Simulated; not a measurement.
# SiH$_{4}$: molecular dynamics (part 1 of 5)

SiH$_{4}$, computed with RKS PBE0-D4/def2-TZVP.

It belongs to a series of runs on one base structure; here: dynamics from the highest image of the converged band.

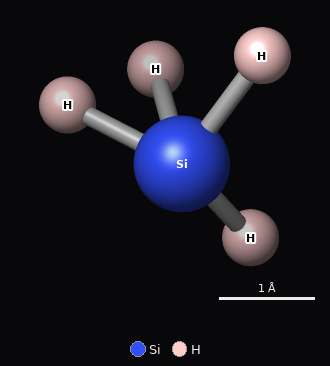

Fig. 1: The starting structure (ball-and-stick view, seen at a tilt). Bond lengths as drawn: H–Si 1.49 to 1.64 Å.

**Key numbers**

| quantity | value |
| --- | --- |
| outcome | finished |
| mean temperature over the second half | 296 K |
| trajectory | 200 steps, 100 fs |
| ensemble | nve |
| temperature in the input | 100.0 K |
| time step | 0.5 fs |
| potential energy (last step) | −7936.8175 eV |
| mean-field energy (last step) | −7936.7756 eV |
| largest force (length of the vector) (last step) | 0.866 eV/Å |
| hardware | 1 thread of Arm Neoverse V2, 24 GiB of memory available, shared host |
| wall time | 2.1 min |
| peak memory | 0.093 GiB |

**Notes**

So short a trajectory is not equilibrated.

**Input**
```yaml
crystal:
  periodic: [false, false, false]
  atoms:
    - { symbol: Si, position_ang: [0.240417, 1.0e-06, -0.478541] }
    - { symbol: H, position_ang: [0.565334, -1.0e-06, 1.124152] }
    - { symbol: H, position_ang: [1.472928, 0.0, 0.418827] }
    - { symbol: H, position_ang: [-0.53599, 1.21389, -0.105269] }
    - { symbol: H, position_ang: [-0.535989, -1.21389, -0.10527] }
basis:
  gaussian: { orbitals: def2-TZVP }
hamiltonian:
  xc: pbe0
  dispersion: d4
md:
  timestep: 0.5
  n_steps: 200
  ensemble: nve
  temperature: 100.0
  initial_velocities: maxwell_boltzmann
  seed: 10301
```

Run as:
```bash
dft run input.yaml --threads 1 --pin off --max-ram 2048MiB --backend cpu --events-out ev --progress --plain --runs-dir out
```

**Log**
```
Engine: dft, aarch64-unknown-linux-gnu
Functional definition: PBE0
  parameter a = 0.25
  parameter kappa = 0.804
  parameter beta = 0.06672455060314922
  exchange = (1 - a)*pbe_x(kappa = kappa, mu = beta*pi^2/3) + a*exact_x
  correlation = pbe_c(beta = beta)
444 factors; their error is unknown
mean field evaluation 1: about -7936.0846 eV, gradient 1.2e1 eV
mean field evaluation 2: about -7936.3568 eV, gradient 8.4e0 eV
mean field evaluation 4: about -7936.6140 eV, gradient 6.4e-1 eV
mean field evaluation 8: about -7936.6479 eV, gradient 2.9e-3 eV
mean field -7936.64785460 eV, -291.6664290035 hartree, gradient 1.1e-5 eV, S^2 0.000000; 0 other end points of the search recorded, 0 dependent functions left out
the calculation of the forces begins
reference -7936.64787950 eV, -291.6664299186 hartree; 9, 9 occupied and 52, 52 virtual orbitals, 444 factors
md step     0: t =     0.00 fs  T =   100.0 K  F+E_penalty+E_count = -7936.68349059 eV  E_kin = 0.038778 eV  conserved = -7936.64471259 eV  (23 SCF iters)
these checks for a lower state are left out or cut short: starts, cluster_reference, orbital_swaps, neighbouring_geometries, increment
444 factors; their error is unknown
mean field evaluation 16: about -7936.6136 eV, gradient 4.3e-4 eV
mean field -7936.64646421 eV, -291.6663779077 hartree, gradient 1.6e-5 eV, S^2 0.000000; 0 other end points of the search recorded, 0 dependent functions left out
the calculation of the forces begins
reference -7936.64648911 eV, -291.6663788226 hartree; 9, 9 occupied and 52, 52 virtual orbitals, 444 factors
md step     1: t =     0.50 fs  T =    96.5 K  F+E_penalty+E_count = -7936.68213189 eV  E_kin = 0.037440 eV  conserved = -7936.64469218 eV  (25 SCF iters)
[... from here on the SCF iterations and repeated set-up lines of each step are left out, up to the last step ...]
md step     2: t =     1.00 fs  T =    86.9 K  F+E_penalty+E_count = -7936.67832730 eV  E_kin = 0.033679 eV  conserved = -7936.64464784 eV  (25 SCF iters)
md step     3: t =     1.50 fs  T =    72.6 K  F+E_penalty+E_count = -7936.67275672 eV  E_kin = 0.028169 eV  conserved = -7936.64458772 eV  (25 SCF iters)
md step     4: t =     2.00 fs  T =    56.3 K  F+E_penalty+E_count = -7936.66635587 eV  E_kin = 0.021834 eV  conserved = -7936.64452165 eV  (25 SCF iters)
md step     5: t =     2.50 fs  T =    40.5 K  F+E_penalty+E_count = -7936.66016142 eV  E_kin = 0.015702 eV  conserved = -7936.64445944 eV  (25 SCF iters)
md step     6: t =     3.00 fs  T =    27.7 K  F+E_penalty+E_count = -7936.65515414 eV  E_kin = 0.010744 eV  conserved = -7936.64440974 eV  (20 SCF iters)
md step     7: t =     3.50 fs  T =    20.0 K  F+E_penalty+E_count = -7936.65212030 eV  E_kin = 0.007741 eV  conserved = -7936.64437897 eV  (20 SCF iters)
md step     8: t =     4.00 fs  T =    18.5 K  F+E_penalty+E_count = -7936.65154801 eV  E_kin = 0.007177 eV  conserved = -7936.64437071 eV  (20 SCF iters)
md step     9: t =     4.50 fs  T =    23.7 K  F+E_penalty+E_count = -7936.65356917 eV  E_kin = 0.009184 eV  conserved = -7936.64438540 eV  (19 SCF iters)
md step    10: t =     5.00 fs  T =    34.9 K  F+E_penalty+E_count = -7936.65795197 eV  E_kin = 0.013532 eV  conserved = -7936.64442041 eV  (25 SCF iters)
md step    11: t =     5.50 fs  T =    50.7 K  F+E_penalty+E_count = -7936.66414275 eV  E_kin = 0.019672 eV  conserved = -7936.64447047 eV  (25 SCF iters)
md step    12: t =     6.00 fs  T =    69.2 K  F+E_penalty+E_count = -7936.67135096 eV  E_kin = 0.026823 eV  conserved = -7936.64452828 eV  (25 SCF iters)
md step    13: t =     6.50 fs  T =    87.9 K  F+E_penalty+E_count = -7936.67866695 eV  E_kin = 0.034082 eV  conserved = -7936.64458529 eV  (24 SCF iters)
md step    14: t =     7.00 fs  T =   104.6 K  F+E_penalty+E_count = -7936.68519931 eV  E_kin = 0.040567 eV  conserved = -7936.64463269 eV  (24 SCF iters)
md step    15: t =     7.50 fs  T =   117.5 K  F+E_penalty+E_count = -7936.69021613 eV  E_kin = 0.045554 eV  conserved = -7936.64466249 eV  (24 SCF iters)
md step    16: t =     8.00 fs  T =   125.3 K  F+E_penalty+E_count = -7936.69327226 eV  E_kin = 0.048603 eV  conserved = -7936.64466876 eV  (24 SCF iters)
md step    17: t =     8.50 fs  T =   128.0 K  F+E_penalty+E_count = -7936.69430251 eV  E_kin = 0.049654 eV  conserved = -7936.64464884 eV  (24 SCF iters)
md step    18: t =     9.00 fs  T =   126.5 K  F+E_penalty+E_count = -7936.69366110 eV  E_kin = 0.049057 eV  conserved = -7936.64460460 eV  (24 SCF iters)
md step    19: t =     9.50 fs  T =   122.6 K  F+E_penalty+E_count = -7936.69209083 eV  E_kin = 0.047548 eV  conserved = -7936.64454270 eV  (22 SCF iters)
md step    20: t =    10.00 fs  T =   119.0 K  F+E_penalty+E_count = -7936.69061632 eV  E_kin = 0.046142 eV  conserved = -7936.64447412 eV  (24 SCF iters)
md step    21: t =    10.50 fs  T =   118.5 K  F+E_penalty+E_count = -7936.69037140 eV  E_kin = 0.045959 eV  conserved = -7936.64441231 eV  (24 SCF iters)
md step    22: t =    11.00 fs  T =   123.8 K  F+E_penalty+E_count = -7936.69238948 eV  E_kin = 0.048019 eV  conserved = -7936.64437021 eV  (24 SCF iters)
md step    23: t =    11.50 fs  T =   136.8 K  F+E_penalty+E_count = -7936.69740168 eV  E_kin = 0.053044 eV  conserved = -7936.64435718 eV  (24 SCF iters)
md step    24: t =    12.00 fs  T =   158.1 K  F+E_penalty+E_count = -7936.70569148 eV  E_kin = 0.061315 eV  conserved = -7936.64437617 eV  (24 SCF iters)
md step    25: t =    12.50 fs  T =   187.3 K  F+E_penalty+E_count = -7936.71704638 eV  E_kin = 0.072624 eV  conserved = -7936.64442279 eV  (25 SCF iters)
md step    26: t =    13.00 fs  T =   222.6 K  F+E_penalty+E_count = -7936.73082053 eV  E_kin = 0.086334 eV  conserved = -7936.64448647 eV  (25 SCF iters)
md step    27: t =    13.50 fs  T =   261.8 K  F+E_penalty+E_count = -7936.74609002 eV  E_kin = 0.101536 eV  conserved = -7936.64455366 eV  (25 SCF iters)
md step    28: t =    14.00 fs  T =   302.3 K  F+E_penalty+E_count = -7936.76185308 eV  E_kin = 0.117241 eV  conserved = -7936.64461200 eV  (24 SCF iters)
md step    29: t =    14.50 fs  T =   341.8 K  F+E_penalty+E_count = -7936.77721557 eV  E_kin = 0.132562 eV  conserved = -7936.64465344 eV  (25 SCF iters)
md step    30: t =    15.00 fs  T =   378.7 K  F+E_penalty+E_count = -7936.79151361 eV  E_kin = 0.146838 eV  conserved = -7936.64467588 eV  (25 SCF iters)
md step    31: t =    15.50 fs  T =   411.7 K  F+E_penalty+E_count = -7936.80435019 eV  E_kin = 0.159668 eV  conserved = -7936.64468262 eV  (25 SCF iters)
md step    32: t =    16.00 fs  T =   440.6 K  F+E_penalty+E_count = -7936.81555448 eV  E_kin = 0.170874 eV  conserved = -7936.64468027 eV  (25 SCF iters)
md step    33: t =    16.50 fs  T =   465.3 K  F+E_penalty+E_count = -7936.82509572 eV  E_kin = 0.180420 eV  conserved = -7936.64467548 eV  (25 SCF iters)
md step    34: t =    17.00 fs  T =   485.7 K  F+E_penalty+E_count = -7936.83300164 eV  E_kin = 0.188332 eV  conserved = -7936.64466976 eV  (25 SCF iters)
md step    35: t =    17.50 fs  T =   502.1 K  F+E_penalty+E_count = -7936.83934238 eV  E_kin = 0.194691 eV  conserved = -7936.64465106 eV  (25 SCF iters, 3 dispersion substeps)
md step    36: t =    18.00 fs  T =   514.9 K  F+E_penalty+E_count = -7936.84429375 eV  E_kin = 0.199667 eV  conserved = -7936.64462683 eV  (25 SCF iters, 3 dispersion substeps)
md step    37: t =    18.50 fs  T =   525.0 K  F+E_penalty+E_count = -7936.84818254 eV  E_kin = 0.203583 eV  conserved = -7936.64459973 eV  (22 SCF iters, 3 dispersion substeps)
md step    38: t =    19.00 fs  T =   533.4 K  F+E_penalty+E_count = -7936.85143418 eV  E_kin = 0.206859 eV  conserved = -7936.64457534 eV  (24 SCF iters, 3 dispersion substeps)
md step    39: t =    19.50 fs  T =   541.3 K  F+E_penalty+E_count = -7936.85445086 eV  E_kin = 0.209891 eV  conserved = -7936.64456023 eV  (24 SCF iters, 3 dispersion substeps)
md step    40: t =    20.00 fs  T =   549.1 K  F+E_penalty+E_count = -7936.85748642 eV  E_kin = 0.212926 eV  conserved = -7936.64456039 eV  (24 SCF iters, 3 dispersion substeps)
md step    41: t =    20.50 fs  T =   556.9 K  F+E_penalty+E_count = -7936.86054825 eV  E_kin = 0.215969 eV  conserved = -7936.64457954 eV  (24 SCF iters, 3 dispersion substeps)
md step    42: t =    21.00 fs  T =   564.0 K  F+E_penalty+E_count = -7936.86334317 eV  E_kin = 0.218726 eV  conserved = -7936.64461753 eV  (24 SCF iters, 3 dispersion substeps)
md step    43: t =    21.50 fs  T =   568.9 K  F+E_penalty+E_count = -7936.86528665 eV  E_kin = 0.220618 eV  conserved = -7936.64466890 eV  (24 SCF iters, 3 dispersion substeps)
md step    44: t =    22.00 fs  T =   569.6 K  F+E_penalty+E_count = -7936.86559474 eV  E_kin = 0.220872 eV  conserved = -7936.64472246 eV  (24 SCF iters, 3 dispersion substeps)
md step    45: t =    22.50 fs  T =   564.0 K  F+E_penalty+E_count = -7936.86346329 eV  E_kin = 0.218701 eV  conserved = -7936.64476256 eV  (24 SCF iters, 3 dispersion substeps)
md step    46: t =    23.00 fs  T =   550.7 K  F+E_penalty+E_count = -7936.85830928 eV  E_kin = 0.213536 eV  conserved = -7936.64477375 eV  (24 SCF iters, 3 dispersion substeps)
md step    47: t =    23.50 fs  T =   529.3 K  F+E_penalty+E_count = -7936.85000103 eV  E_kin = 0.205253 eV  conserved = -7936.64474807 eV  (24 SCF iters, 3 dispersion substeps)
md step    48: t =    24.00 fs  T =   501.0 K  F+E_penalty+E_count = -7936.83896752 eV  E_kin = 0.194276 eV  conserved = -7936.64469179 eV  (24 SCF iters, 3 dispersion substeps)
md step    49: t =    24.50 fs  T =   468.0 K  F+E_penalty+E_count = -7936.82609149 eV  E_kin = 0.181466 eV  conserved = -7936.64462579 eV  (24 SCF iters, 3 dispersion substeps)
md step    50: t =    25.00 fs  T =   432.8 K  F+E_penalty+E_count = -7936.81238891 eV  E_kin = 0.167813 eV  conserved = -7936.64457617 eV  (24 SCF iters, 3 dispersion substeps)
md step    51: t =    25.50 fs  T =   397.3 K  F+E_penalty+E_count = -7936.79862086 eV  E_kin = 0.154063 eV  conserved = -7936.64455824 eV  (24 SCF iters, 3 dispersion substeps)
md step    52: t =    26.00 fs  T =   362.3 K  F+E_penalty+E_count = -7936.78506613 eV  E_kin = 0.140499 eV  conserved = -7936.64456709 eV  (24 SCF iters, 3 dispersion substeps)
md step    53: t =    26.50 fs  T =   327.5 K  F+E_penalty+E_count = -7936.77159494 eV  E_kin = 0.127013 eV  conserved = -7936.64458226 eV  (24 SCF iters, 3 dispersion substeps)
md step    54: t =    27.00 fs  T =   292.4 K  F+E_penalty+E_count = -7936.75797778 eV  E_kin = 0.113395 eV  conserved = -7936.64458240 eV  (24 SCF iters, 3 dispersion substeps)
md step    55: t =    27.50 fs  T =   257.0 K  F+E_penalty+E_count = -7936.74421091 eV  E_kin = 0.099652 eV  conserved = -7936.64455842 eV  (24 SCF iters, 3 dispersion substeps)
md step    56: t =    28.00 fs  T =   222.1 K  F+E_penalty+E_count = -7936.73065960 eV  E_kin = 0.086143 eV  conserved = -7936.64451661 eV  (22 SCF iters, 3 dispersion substeps)
md step    57: t =    28.50 fs  T =   189.5 K  F+E_penalty+E_count = -7936.71796596 eV  E_kin = 0.073493 eV  conserved = -7936.64447273 eV  (24 SCF iters, 3 dispersion substeps)
md step    58: t =    29.00 fs  T =   160.8 K  F+E_penalty+E_count = -7936.70680517 eV  E_kin = 0.062362 eV  conserved = -7936.64444358 eV  (24 SCF iters, 3 dispersion substeps)
md step    59: t =    29.50 fs  T =   137.2 K  F+E_penalty+E_count = -7936.69762464 eV  E_kin = 0.053185 eV  conserved = -7936.64444011 eV  (25 SCF iters, 3 dispersion substeps)
md step    60: t =    30.00 fs  T =   118.6 K  F+E_penalty+E_count = -7936.69047329 eV  E_kin = 0.046009 eV  conserved = -7936.64446439 eV  (24 SCF iters, 3 dispersion substeps)
md step    61: t =    30.50 fs  T =   104.3 K  F+E_penalty+E_count = -7936.68497205 eV  E_kin = 0.040463 eV  conserved = -7936.64450862 eV  (26 SCF iters, 3 dispersion substeps)
md step    62: t =    31.00 fs  T =    92.5 K  F+E_penalty+E_count = -7936.68043837 eV  E_kin = 0.035882 eV  conserved = -7936.64455604 eV  (24 SCF iters, 3 dispersion substeps)
md step    63: t =    31.50 fs  T =    81.4 K  F+E_penalty+E_count = -7936.67614910 eV  E_kin = 0.031564 eV  conserved = -7936.64458482 eV  (25 SCF iters, 3 dispersion substeps)
md step    64: t =    32.00 fs  T =    69.9 K  F+E_penalty+E_count = -7936.67167909 eV  E_kin = 0.027103 eV  conserved = -7936.64457646 eV  (24 SCF iters, 3 dispersion substeps)
md step    65: t =    32.50 fs  T =    58.4 K  F+E_penalty+E_count = -7936.66718226 eV  E_kin = 0.022655 eV  conserved = -7936.64452695 eV  (25 SCF iters, 3 dispersion substeps)
md step    66: t =    33.00 fs  T =    49.0 K  F+E_penalty+E_count = -7936.66344215 eV  E_kin = 0.018988 eV  conserved = -7936.64445419 eV  (25 SCF iters, 3 dispersion substeps)
md step    67: t =    33.50 fs  T =    44.3 K  F+E_penalty+E_count = -7936.66158758 eV  E_kin = 0.017195 eV  conserved = -7936.64439285 eV  (25 SCF iters, 3 dispersion substeps)
md step    68: t =    34.00 fs  T =    46.9 K  F+E_penalty+E_count = -7936.66256305 eV  E_kin = 0.018188 eV  conserved = -7936.64437462 eV  (20 SCF iters, 3 dispersion substeps)
md step    69: t =    34.50 fs  T =    57.4 K  F+E_penalty+E_count = -7936.66665028 eV  E_kin = 0.022243 eV  conserved = -7936.64440737 eV  (20 SCF iters, 3 dispersion substeps)
md step    70: t =    35.00 fs  T =    74.5 K  F+E_penalty+E_count = -7936.67334859 eV  E_kin = 0.028878 eV  conserved = -7936.64447066 eV  (21 SCF iters, 3 dispersion substeps)
md step    71: t =    35.50 fs  T =    95.8 K  F+E_penalty+E_count = -7936.68168120 eV  E_kin = 0.037150 eV  conserved = -7936.64453148 eV  (25 SCF iters, 3 dispersion substeps)
md step    72: t =    36.00 fs  T =   119.0 K  F+E_penalty+E_count = -7936.69069569 eV  E_kin = 0.046130 eV  conserved = -7936.64456600 eV  (25 SCF iters, 3 dispersion substeps)
md step    73: t =    36.50 fs  T =   142.5 K  F+E_penalty+E_count = -7936.69983391 eV  E_kin = 0.055263 eV  conserved = -7936.64457060 eV  (25 SCF iters, 3 dispersion substeps)
md step    74: t =    37.00 fs  T =   166.2 K  F+E_penalty+E_count = -7936.70899757 eV  E_kin = 0.064439 eV  conserved = -7936.64455828 eV  (26 SCF iters, 3 dispersion substeps)
md step    75: t =    37.50 fs  T =   190.3 K  F+E_penalty+E_count = -7936.71835382 eV  E_kin = 0.073806 eV  conserved = -7936.64454799 eV  (22 SCF iters, 3 dispersion substeps)
md step    76: t =    38.00 fs  T =   215.3 K  F+E_penalty+E_count = -7936.72804339 eV  E_kin = 0.083488 eV  conserved = -7936.64455497 eV  (25 SCF iters, 3 dispersion substeps)
md step    77: t =    38.50 fs  T =   240.8 K  F+E_penalty+E_count = -7936.73794495 eV  E_kin = 0.093359 eV  conserved = -7936.64458555 eV  (25 SCF iters, 3 dispersion substeps)
md step    78: t =    39.00 fs  T =   265.5 K  F+E_penalty+E_count = -7936.74757791 eV  E_kin = 0.102942 eV  conserved = -7936.64463551 eV  (24 SCF iters, 3 dispersion substeps)
md step    79: t =    39.50 fs  T =   287.5 K  F+E_penalty+E_count = -7936.75616713 eV  E_kin = 0.111476 eV  conserved = -7936.64469096 eV  (24 SCF iters, 3 dispersion substeps)
md step    80: t =    40.00 fs  T =   304.6 K  F+E_penalty+E_count = -7936.76285936 eV  E_kin = 0.118128 eV  conserved = -7936.64473118 eV  (24 SCF iters, 3 dispersion substeps)
md step    81: t =    40.50 fs  T =   315.4 K  F+E_penalty+E_count = -7936.76704573 eV  E_kin = 0.122310 eV  conserved = -7936.64473558 eV  (24 SCF iters, 3 dispersion substeps)
md step    82: t =    41.00 fs  T =   319.7 K  F+E_penalty+E_count = -7936.76867922 eV  E_kin = 0.123985 eV  conserved = -7936.64469409 eV  (24 SCF iters, 3 dispersion substeps)
md step    83: t =    41.50 fs  T =   319.3 K  F+E_penalty+E_count = -7936.76842234 eV  E_kin = 0.123806 eV  conserved = -7936.64461661 eV  (24 SCF iters, 3 dispersion substeps)
md step    84: t =    42.00 fs  T =   317.1 K  F+E_penalty+E_count = -7936.76748654 eV  E_kin = 0.122954 eV  conserved = -7936.64453252 eV  (25 SCF iters, 3 dispersion substeps)
md step    85: t =    42.50 fs  T =   316.4 K  F+E_penalty+E_count = -7936.76717682 eV  E_kin = 0.122700 eV  conserved = -7936.64447664 eV  (24 SCF iters, 3 dispersion substeps)
md step    86: t =    43.00 fs  T =   319.5 K  F+E_penalty+E_count = -7936.76836065 eV  E_kin = 0.123892 eV  conserved = -7936.64446828 eV  (25 SCF iters, 3 dispersion substeps)
md step    87: t =    43.50 fs  T =   326.7 K  F+E_penalty+E_count = -7936.77117356 eV  E_kin = 0.126674 eV  conserved = -7936.64449986 eV  (24 SCF iters, 3 dispersion substeps)
md step    88: t =    44.00 fs  T =   336.7 K  F+E_penalty+E_count = -7936.77512836 eV  E_kin = 0.130584 eV  conserved = -7936.64454483 eV  (25 SCF iters, 3 dispersion substeps)
md step    89: t =    44.50 fs  T =   348.0 K  F+E_penalty+E_count = -7936.77951383 eV  E_kin = 0.134937 eV  conserved = -7936.64457696 eV  (25 SCF iters, 3 dispersion substeps)
md step    90: t =    45.00 fs  T =   359.0 K  F+E_penalty+E_count = -7936.78379938 eV  E_kin = 0.139215 eV  conserved = -7936.64458478 eV  (25 SCF iters, 3 dispersion substeps)
md step    91: t =    45.50 fs  T =   369.4 K  F+E_penalty+E_count = -7936.78782398 eV  E_kin = 0.143251 eV  conserved = -7936.64457293 eV  (25 SCF iters, 3 dispersion substeps)
md step    92: t =    46.00 fs  T =   379.6 K  F+E_penalty+E_count = -7936.79173764 eV  E_kin = 0.147183 eV  conserved = -7936.64455479 eV  (25 SCF iters, 3 dispersion substeps)
md step    93: t =    46.50 fs  T =   390.1 K  F+E_penalty+E_count = -7936.79580515 eV  E_kin = 0.151262 eV  conserved = -7936.64454327 eV  (22 SCF iters, 3 dispersion substeps)
md step    94: t =    47.00 fs  T =   401.4 K  F+E_penalty+E_count = -7936.80020948 eV  E_kin = 0.155664 eV  conserved = -7936.64454570 eV  (24 SCF iters, 3 dispersion substeps)
md step    95: t =    47.50 fs  T =   413.6 K  F+E_penalty+E_count = -7936.80493622 eV  E_kin = 0.160374 eV  conserved = -7936.64456256 eV  (25 SCF iters, 3 dispersion substeps)
md step    96: t =    48.00 fs  T =   425.9 K  F+E_penalty+E_count = -7936.80975577 eV  E_kin = 0.165167 eV  conserved = -7936.64458887 eV  (25 SCF iters, 3 dispersion substeps)
md step    97: t =    48.50 fs  T =   437.5 K  F+E_penalty+E_count = -7936.81428712 eV  E_kin = 0.169671 eV  conserved = -7936.64461648 eV  (25 SCF iters, 3 dispersion substeps)
md step    98: t =    49.00 fs  T =   447.4 K  F+E_penalty+E_count = -7936.81811985 eV  E_kin = 0.173483 eV  conserved = -7936.64463708 eV  (25 SCF iters, 3 dispersion substeps)
md step    99: t =    49.50 fs  T =   454.7 K  F+E_penalty+E_count = -7936.82095012 eV  E_kin = 0.176304 eV  conserved = -7936.64464573 eV  (25 SCF iters, 3 dispersion substeps)
md step   100: t =    50.00 fs  T =   459.1 K  F+E_penalty+E_count = -7936.82266718 eV  E_kin = 0.178024 eV  conserved = -7936.64464357 eV  (25 SCF iters, 3 dispersion substeps)
md step   101: t =    50.50 fs  T =   460.8 K  F+E_penalty+E_count = -7936.82334173 eV  E_kin = 0.178703 eV  conserved = -7936.64463838 eV  (25 SCF iters, 3 dispersion substeps)
md step   102: t =    51.00 fs  T =   460.2 K  F+E_penalty+E_count = -7936.82311023 eV  E_kin = 0.178469 eV  conserved = -7936.64464146 eV  (25 SCF iters, 3 dispersion substeps)
md step   103: t =    51.50 fs  T =   457.3 K  F+E_penalty+E_count = -7936.82200437 eV  E_kin = 0.177343 eV  conserved = -7936.64466183 eV  (25 SCF iters, 3 dispersion substeps)
md step   104: t =    52.00 fs  T =   451.6 K  F+E_penalty+E_count = -7936.81981481 eV  E_kin = 0.175114 eV  conserved = -7936.64470047 eV  (25 SCF iters, 3 dispersion substeps)
md step   105: t =    52.50 fs  T =   441.8 K  F+E_penalty+E_count = -7936.81607603 eV  E_kin = 0.171328 eV  conserved = -7936.64474841 eV  (25 SCF iters, 3 dispersion substeps)
md step   106: t =    53.00 fs  T =   426.6 K  F+E_penalty+E_count = -7936.81020082 eV  E_kin = 0.165411 eV  conserved = -7936.64478979 eV  (25 SCF iters, 3 dispersion substeps)
md step   107: t =    53.50 fs  T =   404.6 K  F+E_penalty+E_count = -7936.80171478 eV  E_kin = 0.156907 eV  conserved = -7936.64480822 eV  (25 SCF iters, 3 dispersion substeps)
```
